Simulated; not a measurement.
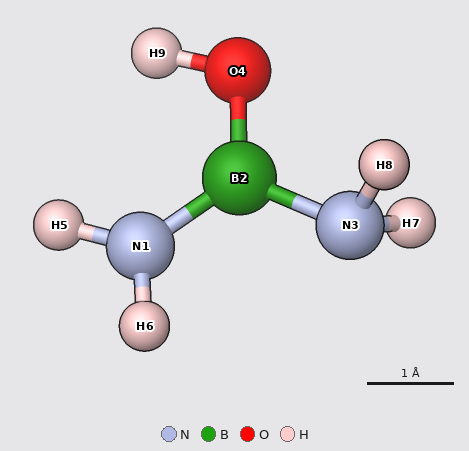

Figure 1. The starting structure (ball-and-stick view, seen at a tilt; atoms are numbered from 1 in the order of the input).

**Run report: BN2H5O, molecular dynamics (part 1 of 3)**

BN2H5O, computed with RKS PBE0/STO-3G.

It belongs to a series of runs on one base structure; here: dynamics from the highest image of the converged band. Figures and captions count atoms from 1; the log counts them from 0 in places.

Log:
```
Engine: dft, x86_64-unknown-linux-gnu
Functional definition: PBE0
  parameter a = 0.25
  parameter kappa = 0.804
  parameter beta = 0.06672455060314922
  exchange = (1 - a)*pbe_x(kappa = kappa, mu = beta*pi^2/3) + a*exact_x
  correlation = pbe_c(beta = beta)
376 factors; integrals over basis functions are off by at most 2.2e-5 eV
mean field evaluation 1: about -5703.0186 eV, gradient 2.3e1 eV
mean field evaluation 2: about -5703.5290 eV, gradient 2.1e1 eV
mean field evaluation 4: about -5704.7099 eV, gradient 6.3e-1 eV
mean field evaluation 8: about -5704.6780 eV, gradient 3.6e-2 eV
mean field -5704.67799628 eV, -209.6430495938 hartree, gradient 7.6e-5 eV, S^2 0.000000; 0 other end points of the search recorded, 0 dependent functions left out
the calculation of the forces begins
reference -5704.67801366 eV, -209.6430502324 hartree; 16, 16 occupied and 9, 9 virtual orbitals, 376 factors
md step     0: t =     0.00 fs  T =   100.0 K  F+E_penalty+E_count = -5704.67799628 eV  E_kin = 0.090482 eV  conserved = -5704.58751428 eV  (20 SCF iters)
these checks for a lower state are left out or cut short: starts, cluster_reference, orbital_swaps, neighbouring_geometries, increment
376 factors; integrals over basis functions are off by at most 2.2e-5 eV
mean field evaluation 16: about -5704.6758 eV, gradient 7.0e-4 eV
mean field -5704.67576435 eV, -209.6429675719 hartree, gradient 1.3e-5 eV, S^2 0.000000; 0 other end points of the search recorded, 0 dependent functions left out
the calculation of the forces begins
reference -5704.67578173 eV, -209.6429682106 hartree; 16, 16 occupied and 9, 9 virtual orbitals, 376 factors
md step     1: t =     0.50 fs  T =    97.6 K  F+E_penalty+E_count = -5704.67576435 eV  E_kin = 0.088317 eV  conserved = -5704.58744777 eV  (19 SCF iters)
[... from here on the SCF iterations and repeated set-up lines of each step are left out, up to the last step ...]
md step     2: t =     1.00 fs  T =    91.5 K  F+E_penalty+E_count = -5704.67005843 eV  E_kin = 0.082764 eV  conserved = -5704.58729410 eV  (20 SCF iters)
md step     3: t =     1.50 fs  T =    84.1 K  F+E_penalty+E_count = -5704.66324694 eV  E_kin = 0.076117 eV  conserved = -5704.58713041 eV  (20 SCF iters)
md step     4: t =     2.00 fs  T =    78.3 K  F+E_penalty+E_count = -5704.65786832 eV  E_kin = 0.070835 eV  conserved = -5704.58703312 eV  (20 SCF iters)
md step     5: t =     2.50 fs  T =    75.6 K  F+E_penalty+E_count = -5704.65543759 eV  E_kin = 0.068393 eV  conserved = -5704.58704430 eV  (20 SCF iters)
md step     6: t =     3.00 fs  T =    75.8 K  F+E_penalty+E_count = -5704.65578490 eV  E_kin = 0.068630 eV  conserved = -5704.58715502 eV  (20 SCF iters)
md step     7: t =     3.50 fs  T =    77.2 K  F+E_penalty+E_count = -5704.65719423 eV  E_kin = 0.069884 eV  conserved = -5704.58730993 eV  (20 SCF iters)
md step     8: t =     4.00 fs  T =    77.2 K  F+E_penalty+E_count = -5704.65727091 eV  E_kin = 0.069840 eV  conserved = -5704.58743085 eV  (21 SCF iters)
md step     9: t =     4.50 fs  T =    73.7 K  F+E_penalty+E_count = -5704.65416216 eV  E_kin = 0.066710 eV  conserved = -5704.58745177 eV  (21 SCF iters)
md step    10: t =     5.00 fs  T =    66.6 K  F+E_penalty+E_count = -5704.64757587 eV  E_kin = 0.060223 eV  conserved = -5704.58735306 eV  (21 SCF iters)
md step    11: t =     5.50 fs  T =    57.3 K  F+E_penalty+E_count = -5704.63906726 eV  E_kin = 0.051889 eV  conserved = -5704.58717816 eV  (21 SCF iters)
md step    12: t =     6.00 fs  T =    49.0 K  F+E_penalty+E_count = -5704.63135144 eV  E_kin = 0.044334 eV  conserved = -5704.58701743 eV  (21 SCF iters)
md step    13: t =     6.50 fs  T =    44.2 K  F+E_penalty+E_count = -5704.62690977 eV  E_kin = 0.039951 eV  conserved = -5704.58695900 eV  (21 SCF iters)
md step    14: t =     7.00 fs  T =    43.8 K  F+E_penalty+E_count = -5704.62664120 eV  E_kin = 0.039606 eV  conserved = -5704.58703518 eV  (21 SCF iters)
md step    15: t =     7.50 fs  T =    46.6 K  F+E_penalty+E_count = -5704.62937460 eV  E_kin = 0.042174 eV  conserved = -5704.58720064 eV  (21 SCF iters)
md step    16: t =     8.00 fs  T =    50.0 K  F+E_penalty+E_count = -5704.63255930 eV  E_kin = 0.045198 eV  conserved = -5704.58736156 eV  (20 SCF iters)
md step    17: t =     8.50 fs  T =    51.1 K  F+E_penalty+E_count = -5704.63369898 eV  E_kin = 0.046266 eV  conserved = -5704.58743287 eV  (21 SCF iters)
md step    18: t =     9.00 fs  T =    48.9 K  F+E_penalty+E_count = -5704.63166488 eV  E_kin = 0.044281 eV  conserved = -5704.58738381 eV  (20 SCF iters)
md step    19: t =     9.50 fs  T =    44.1 K  F+E_penalty+E_count = -5704.62718570 eV  E_kin = 0.039938 eV  conserved = -5704.58724760 eV  (21 SCF iters)
md step    20: t =    10.00 fs  T =    39.0 K  F+E_penalty+E_count = -5704.62235215 eV  E_kin = 0.035255 eV  conserved = -5704.58709707 eV  (21 SCF iters)
md step    21: t =    10.50 fs  T =    35.9 K  F+E_penalty+E_count = -5704.61949522 eV  E_kin = 0.032489 eV  conserved = -5704.58700586 eV  (21 SCF iters)
md step    22: t =    11.00 fs  T =    36.5 K  F+E_penalty+E_count = -5704.62003500 eV  E_kin = 0.033019 eV  conserved = -5704.58701569 eV  (21 SCF iters)
md step    23: t =    11.50 fs  T =    40.6 K  F+E_penalty+E_count = -5704.62382245 eV  E_kin = 0.036702 eV  conserved = -5704.58712061 eV  (21 SCF iters)
md step    24: t =    12.00 fs  T =    46.4 K  F+E_penalty+E_count = -5704.62922866 eV  E_kin = 0.041957 eV  conserved = -5704.58727155 eV  (21 SCF iters)
md step    25: t =    12.50 fs  T =    51.4 K  F+E_penalty+E_count = -5704.63391299 eV  E_kin = 0.046515 eV  conserved = -5704.58739763 eV  (21 SCF iters)
md step    26: t =    13.00 fs  T =    53.6 K  F+E_penalty+E_count = -5704.63593282 eV  E_kin = 0.048496 eV  conserved = -5704.58743641 eV  (21 SCF iters)
md step    27: t =    13.50 fs  T =    52.3 K  F+E_penalty+E_count = -5704.63470770 eV  E_kin = 0.047342 eV  conserved = -5704.58736524 eV  (21 SCF iters)
md step    28: t =    14.00 fs  T =    48.8 K  F+E_penalty+E_count = -5704.63135755 eV  E_kin = 0.044140 eV  conserved = -5704.58721748 eV  (21 SCF iters)
md step    29: t =    14.50 fs  T =    45.4 K  F+E_penalty+E_count = -5704.62817077 eV  E_kin = 0.041099 eV  conserved = -5704.58707176 eV  (21 SCF iters)
md step    30: t =    15.00 fs  T =    44.6 K  F+E_penalty+E_count = -5704.62739112 eV  E_kin = 0.040381 eV  conserved = -5704.58700994 eV  (19 SCF iters)
md step    31: t =    15.50 fs  T =    47.4 K  F+E_penalty+E_count = -5704.62996560 eV  E_kin = 0.042898 eV  conserved = -5704.58706781 eV  (19 SCF iters)
md step    32: t =    16.00 fs  T =    52.8 K  F+E_penalty+E_count = -5704.63500399 eV  E_kin = 0.047793 eV  conserved = -5704.58721113 eV  (21 SCF iters)
md step    33: t =    16.50 fs  T =    58.5 K  F+E_penalty+E_count = -5704.64030066 eV  E_kin = 0.052943 eV  conserved = -5704.58735757 eV  (20 SCF iters)
md step    34: t =    17.00 fs  T =    62.1 K  F+E_penalty+E_count = -5704.64358868 eV  E_kin = 0.056161 eV  conserved = -5704.58742817 eV  (21 SCF iters)
md step    35: t =    17.50 fs  T =    62.3 K  F+E_penalty+E_count = -5704.64375497 eV  E_kin = 0.056364 eV  conserved = -5704.58739121 eV  (21 SCF iters)
md step    36: t =    18.00 fs  T =    59.8 K  F+E_penalty+E_count = -5704.64134245 eV  E_kin = 0.054069 eV  conserved = -5704.58727335 eV  (21 SCF iters)
md step    37: t =    18.50 fs  T =    56.4 K  F+E_penalty+E_count = -5704.63815378 eV  E_kin = 0.051015 eV  conserved = -5704.58713878 eV  (21 SCF iters)
md step    38: t =    19.00 fs  T =    54.4 K  F+E_penalty+E_count = -5704.63626859 eV  E_kin = 0.049216 eV  conserved = -5704.58705297 eV  (21 SCF iters)
md step    39: t =    19.50 fs  T =    55.2 K  F+E_penalty+E_count = -5704.63702236 eV  E_kin = 0.049969 eV  conserved = -5704.58705336 eV  (20 SCF iters)
md step    40: t =    20.00 fs  T =    58.9 K  F+E_penalty+E_count = -5704.64041516 eV  E_kin = 0.053279 eV  conserved = -5704.58713621 eV  (22 SCF iters)
md step    41: t =    20.50 fs  T =    64.0 K  F+E_penalty+E_count = -5704.64516581 eV  E_kin = 0.057905 eV  conserved = -5704.58726100 eV  (20 SCF iters)
md step    42: t =    21.00 fs  T =    68.5 K  F+E_penalty+E_count = -5704.64934702 eV  E_kin = 0.061979 eV  conserved = -5704.58736795 eV  (21 SCF iters)
md step    43: t =    21.50 fs  T =    70.6 K  F+E_penalty+E_count = -5704.65132204 eV  E_kin = 0.063919 eV  conserved = -5704.58740326 eV  (26 SCF iters)
md step    44: t =    22.00 fs  T =    69.9 K  F+E_penalty+E_count = -5704.65057877 eV  E_kin = 0.063234 eV  conserved = -5704.58734485 eV  (26 SCF iters)
md step    45: t =    22.50 fs  T =    67.2 K  F+E_penalty+E_count = -5704.64805486 eV  E_kin = 0.060836 eV  conserved = -5704.58721869 eV  (26 SCF iters)
md step    46: t =    23.00 fs  T =    64.8 K  F+E_penalty+E_count = -5704.64572142 eV  E_kin = 0.058631 eV  conserved = -5704.58709049 eV  (21 SCF iters)
md step    47: t =    23.50 fs  T =    64.7 K  F+E_penalty+E_count = -5704.64556583 eV  E_kin = 0.058535 eV  conserved = -5704.58703130 eV  (20 SCF iters)
md step    48: t =    24.00 fs  T =    67.9 K  F+E_penalty+E_count = -5704.64850892 eV  E_kin = 0.061436 eV  conserved = -5704.58707307 eV  (21 SCF iters)
md step    49: t =    24.50 fs  T =    73.7 K  F+E_penalty+E_count = -5704.65391691 eV  E_kin = 0.066729 eV  conserved = -5704.58718824 eV  (20 SCF iters)
md step    50: t =    25.00 fs  T =    80.4 K  F+E_penalty+E_count = -5704.66002308 eV  E_kin = 0.072716 eV  conserved = -5704.58730735 eV  (26 SCF iters)
md step    51: t =    25.50 fs  T =    85.8 K  F+E_penalty+E_count = -5704.66498457 eV  E_kin = 0.077621 eV  conserved = -5704.58736400 eV  (26 SCF iters)
md step    52: t =    26.00 fs  T =    89.0 K  F+E_penalty+E_count = -5704.66790049 eV  E_kin = 0.080567 eV  conserved = -5704.58733387 eV  (26 SCF iters)
md step    53: t =    26.50 fs  T =    90.6 K  F+E_penalty+E_count = -5704.66920413 eV  E_kin = 0.081963 eV  conserved = -5704.58724156 eV  (26 SCF iters)
md step    54: t =    27.00 fs  T =    91.9 K  F+E_penalty+E_count = -5704.67029999 eV  E_kin = 0.083160 eV  conserved = -5704.58714006 eV  (26 SCF iters)
md step    55: t =    27.50 fs  T =    94.7 K  F+E_penalty+E_count = -5704.67275430 eV  E_kin = 0.085675 eV  conserved = -5704.58707907 eV  (26 SCF iters)
md step    56: t =    28.00 fs  T =    99.9 K  F+E_penalty+E_count = -5704.67751795 eV  E_kin = 0.090435 eV  conserved = -5704.58708342 eV  (26 SCF iters)
md step    57: t =    28.50 fs  T =   107.6 K  F+E_penalty+E_count = -5704.68452931 eV  E_kin = 0.097382 eV  conserved = -5704.58714709 eV  (25 SCF iters)
md step    58: t =    29.00 fs  T =   116.7 K  F+E_penalty+E_count = -5704.69280163 eV  E_kin = 0.105562 eV  conserved = -5704.58723972 eV  (26 SCF iters)
md step    59: t =    29.50 fs  T =   125.5 K  F+E_penalty+E_count = -5704.70090062 eV  E_kin = 0.113582 eV  conserved = -5704.58731901 eV  (22 SCF iters)
md step    60: t =    30.00 fs  T =   132.9 K  F+E_penalty+E_count = -5704.70760887 eV  E_kin = 0.120262 eV  conserved = -5704.58734717 eV  (26 SCF iters)
md step    61: t =    30.50 fs  T =   138.4 K  F+E_penalty+E_count = -5704.71251024 eV  E_kin = 0.125201 eV  conserved = -5704.58730883 eV  (26 SCF iters)
md step    62: t =    31.00 fs  T =   142.6 K  F+E_penalty+E_count = -5704.71621392 eV  E_kin = 0.128991 eV  conserved = -5704.58722295 eV  (25 SCF iters)
md step    63: t =    31.50 fs  T =   146.9 K  F+E_penalty+E_count = -5704.72004693 eV  E_kin = 0.132909 eV  conserved = -5704.58713773 eV  (25 SCF iters)
md step    64: t =    32.00 fs  T =   152.7 K  F+E_penalty+E_count = -5704.72531125 eV  E_kin = 0.138207 eV  conserved = -5704.58710414 eV  (26 SCF iters)
md step    65: t =    32.50 fs  T =   160.7 K  F+E_penalty+E_count = -5704.73251100 eV  E_kin = 0.145368 eV  conserved = -5704.58714307 eV  (26 SCF iters)
md step    66: t =    33.00 fs  T =   170.0 K  F+E_penalty+E_count = -5704.74104342 eV  E_kin = 0.153814 eV  conserved = -5704.58722988 eV  (26 SCF iters)
md step    67: t =    33.50 fs  T =   179.3 K  F+E_penalty+E_count = -5704.74957676 eV  E_kin = 0.162266 eV  conserved = -5704.58731087 eV  (26 SCF iters)
md step    68: t =    34.00 fs  T =   187.4 K  F+E_penalty+E_count = -5704.75686638 eV  E_kin = 0.169527 eV  conserved = -5704.58733963 eV  (26 SCF iters)
md step    69: t =    34.50 fs  T =   193.6 K  F+E_penalty+E_count = -5704.76246565 eV  E_kin = 0.175160 eV  conserved = -5704.58730531 eV  (26 SCF iters)
md step    70: t =    35.00 fs  T =   198.6 K  F+E_penalty+E_count = -5704.76690259 eV  E_kin = 0.179669 eV  conserved = -5704.58723408 eV  (25 SCF iters)
md step    71: t =    35.50 fs  T =   203.5 K  F+E_penalty+E_count = -5704.77129400 eV  E_kin = 0.184127 eV  conserved = -5704.58716655 eV  (26 SCF iters)
md step    72: t =    36.00 fs  T =   209.5 K  F+E_penalty+E_count = -5704.77672315 eV  E_kin = 0.189590 eV  conserved = -5704.58713269 eV  (26 SCF iters)
md step    73: t =    36.50 fs  T =   217.3 K  F+E_penalty+E_count = -5704.78376422 eV  E_kin = 0.196624 eV  conserved = -5704.58714032 eV  (26 SCF iters)
md step    74: t =    37.00 fs  T =   226.7 K  F+E_penalty+E_count = -5704.79234224 eV  E_kin = 0.205164 eV  conserved = -5704.58717868 eV  (26 SCF iters)
md step    75: t =    37.50 fs  T =   237.2 K  F+E_penalty+E_count = -5704.80189090 eV  E_kin = 0.214664 eV  conserved = -5704.58722734 eV  (26 SCF iters)
md step    76: t =    38.00 fs  T =   248.0 K  F+E_penalty+E_count = -5704.81167516 eV  E_kin = 0.224412 eV  conserved = -5704.58726340 eV  (25 SCF iters)
md step    77: t =    38.50 fs  T =   258.5 K  F+E_penalty+E_count = -5704.82115610 eV  E_kin = 0.233888 eV  conserved = -5704.58726800 eV  (22 SCF iters)
md step    78: t =    39.00 fs  T =   268.6 K  F+E_penalty+E_count = -5704.83028160 eV  E_kin = 0.243046 eV  conserved = -5704.58723531 eV  (26 SCF iters)
md step    79: t =    39.50 fs  T =   278.9 K  F+E_penalty+E_count = -5704.83956382 eV  E_kin = 0.252384 eV  conserved = -5704.58717996 eV  (26 SCF iters)
md step    80: t =    40.00 fs  T =   290.3 K  F+E_penalty+E_count = -5704.84984160 eV  E_kin = 0.262708 eV  conserved = -5704.58713386 eV  (25 SCF iters)
md step    81: t =    40.50 fs  T =   303.6 K  F+E_penalty+E_count = -5704.86179094 eV  E_kin = 0.274663 eV  conserved = -5704.58712834 eV  (25 SCF iters)
md step    82: t =    41.00 fs  T =   318.6 K  F+E_penalty+E_count = -5704.87546024 eV  E_kin = 0.288289 eV  conserved = -5704.58717142 eV  (25 SCF iters)
md step    83: t =    41.50 fs  T =   334.8 K  F+E_penalty+E_count = -5704.89016533 eV  E_kin = 0.302926 eV  conserved = -5704.58723922 eV  (25 SCF iters)
md step    84: t =    42.00 fs  T =   351.0 K  F+E_penalty+E_count = -5704.90486288 eV  E_kin = 0.317571 eV  conserved = -5704.58729146 eV  (25 SCF iters)
md step    85: t =    42.50 fs  T =   366.3 K  F+E_penalty+E_count = -5704.91876272 eV  E_kin = 0.331462 eV  conserved = -5704.58730116 eV  (25 SCF iters)
md step    86: t =    43.00 fs  T =   380.7 K  F+E_penalty+E_count = -5704.93174225 eV  E_kin = 0.344469 eV  conserved = -5704.58727305 eV  (25 SCF iters)
md step    87: t =    43.50 fs  T =   394.6 K  F+E_penalty+E_count = -5704.94428396 eV  E_kin = 0.357047 eV  conserved = -5704.58723665 eV  (25 SCF iters)
md step    88: t =    44.00 fs  T =   408.7 K  F+E_penalty+E_count = -5704.95703386 eV  E_kin = 0.369812 eV  conserved = -5704.58722147 eV  (24 SCF iters)
md step    89: t =    44.50 fs  T =   423.4 K  F+E_penalty+E_count = -5704.97034629 eV  E_kin = 0.383110 eV  conserved = -5704.58723669 eV  (25 SCF iters)
md step    90: t =    45.00 fs  T =   438.6 K  F+E_penalty+E_count = -5704.98411998 eV  E_kin = 0.396849 eV  conserved = -5704.58727102 eV  (25 SCF iters)
md step    91: t =    45.50 fs  T =   453.8 K  F+E_penalty+E_count = -5704.99794751 eV  E_kin = 0.410639 eV  conserved = -5704.58730886 eV  (25 SCF iters)
md step    92: t =    46.00 fs  T =   468.6 K  F+E_penalty+E_count = -5705.01136863 eV  E_kin = 0.424034 eV  conserved = -5704.58733422 eV  (25 SCF iters)
md step    93: t =    46.50 fs  T =   482.7 K  F+E_penalty+E_count = -5705.02407260 eV  E_kin = 0.436728 eV  conserved = -5704.58734503 eV  (25 SCF iters)
md step    94: t =    47.00 fs  T =   495.8 K  F+E_penalty+E_count = -5705.03596257 eV  E_kin = 0.448621 eV  conserved = -5704.58734161 eV  (25 SCF iters)
md step    95: t =    47.50 fs  T =   508.2 K  F+E_penalty+E_count = -5705.04715132 eV  E_kin = 0.459823 eV  conserved = -5704.58732789 eV  (20 SCF iters)
md step    96: t =    48.00 fs  T =   520.1 K  F+E_penalty+E_count = -5705.05788798 eV  E_kin = 0.470574 eV  conserved = -5704.58731386 eV  (25 SCF iters)
```

The PBE0/STO-3G dynamics run behind this (9 atoms in its input) took 4.8 min on one thread (processor not recorded). Launch command: `dft run input.yaml --threads 1 --pin off --max-ram 2048MiB --backend cpu --events-out ev --progress --plain --runs-dir out`. The program was a development build.
